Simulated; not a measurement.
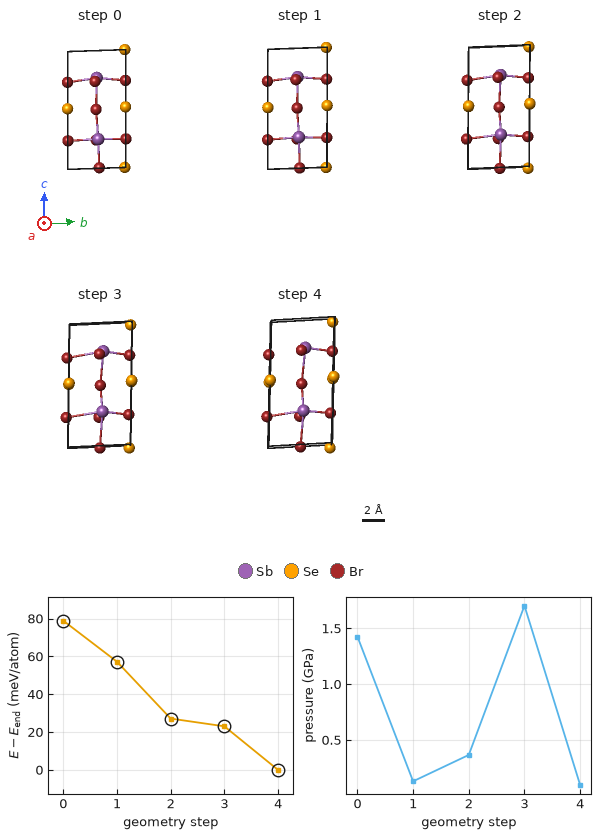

Frames of a relaxation of solid SbSeBr₃ (a generated structure, set up in P1) (coarse preliminary run), marked on the history of the run. Style: ball-and-stick. Shown: the cell of the calculation, along the a axis.

Computed with DFT PBE, scalar-relativistic, plane waves, PAW.

Input file:
```yaml
crystal:
  lattice:
    - [5.5932626983, 0.1565524663, -0.049216679]
    - [0.1565524663, 5.4481187015, 0.0908220084]
    - [-0.0984333579, 0.1816440167, 11.0610427277]
  atoms:
    - { symbol: Sb, position: [0.5120877013, 0.5265161967, 0.2480680357] }
    - { symbol: Sb, position: [0.4966305002, 0.5000866341, 0.7685083997] }
    - { symbol: Se, position: [-0.0023230141, 0.9970379655, 0.514187512] }
    - { symbol: Se, position: [0.0201980571, -0.015485481, 0.0008700616] }
    - { symbol: Br, position: [1.0116769284, 0.4906908428, 0.2416427111] }
    - { symbol: Br, position: [0.9863357537, 0.4687673763, 0.7393542265] }
    - { symbol: Br, position: [0.4858387708, 0.0040613083, 0.2424294376] }
    - { symbol: Br, position: [0.4843778425, -0.0046892378, 0.7389343322] }
    - { symbol: Br, position: [0.4948764669, 0.4888351871, 0.5011088907] }
    - { symbol: Br, position: [0.5103009933, 0.5441792081, 0.0048963928] }
basis:
  ecutwfc: 420
kpoints:
  mp_grid: { grid: [4, 4, 2] }
hamiltonian:
  xc: pbe
scf:
  occupations: { method: gaussian, width: 0.2 }
  lower_state_search: "off"
output:
  forces: true
  stress: true
  eigenvalues: true
relax:
  adjacent_minimum: "off"
  f_tol: 0.025
  max_steps: 60
  cell: { stress_tol: 0.25 }
```

Command:
```bash
dft run input.yaml --threads 1 --pin off --max-ram 2560MiB --backend cpu --events-out ev --progress --plain --runs-dir out
```

Describe the path.

The run was cut off at its time limit before the relaxation converged, so the last structure is only a point on the way. The energy falls by 78.9 meV per atom in 4 geometry steps. Largest force component: 1 eV/Å at the start, 0.14 eV/Å at the end. Pressure: 1.43 GPa at the start and 0.10 GPa at the end. Sb2 moves most relative to the cell: 0.46 Å roughly along [1 1 0]. Largest moves by element: Sb 0.46 Å, Br 0.30 Å, Se 0.30 Å. The volume changes by +21.0 %, with a 5.596 → 5.790 Å (+3.5 %), b 5.451 → 5.992 Å (+9.9 %), c 11.063 → 11.839 Å (+7.0 %), α 88.1° → 85.5°, β 91.0° → 86.9°, γ 86.8° → 84.9°. Some distances before and after: Sb2–Br8 2.786 → 3.540 Å, Sb1–Br10 2.689 → 3.417 Å, Sb1–Br7 2.863 → 3.542 Å, Sb1–Br5 2.818 → 3.314 Å. Among the angles between lasting bonds that change: Br8–Sb2–Br10 89.7° → 101.2°, Br6–Sb2–Br8 91.0° → 100.7°, Br5–Sb1–Br9 94.5° → 100.6°. The space group stays P1 (No. 1). From step 0 to 1: Sb1 moves most (0.12 Å), volume +4.4 %, energy −21.7 meV per atom. From step 1 to 2: Sb2 moves most (0.21 Å), volume +4.6 %, energy −30.1 meV per atom. From step 2 to 3: Sb2 moves most (0.21 Å), volume +3.8 %, energy −4.1 meV per atom. From step 3 to 4: Br8 moves most (0.09 Å), volume +6.8 %, energy −23.1 meV per atom.

```
step  E − E(0), meV/atom  largest force component, eV/Å  pressure, GPa  volume, Å³/atom
   0                0.00                         1.0371           1.43           33.667
   1              -21.68                         0.3195           0.13           35.134
   2              -51.77                         0.6272           0.37           36.735
   3              -55.86                         0.8731           1.70           38.144
   4              -78.92                         0.1440           0.10           40.737
```

Run time: the PBE cell relaxation behind this (10 atoms in its input) was stopped at its time limit after 3.8 min of wall time on one thread of Arm Neoverse V2, with a peak memory of 0.67 GiB. The host was shared, and the program was a development build.
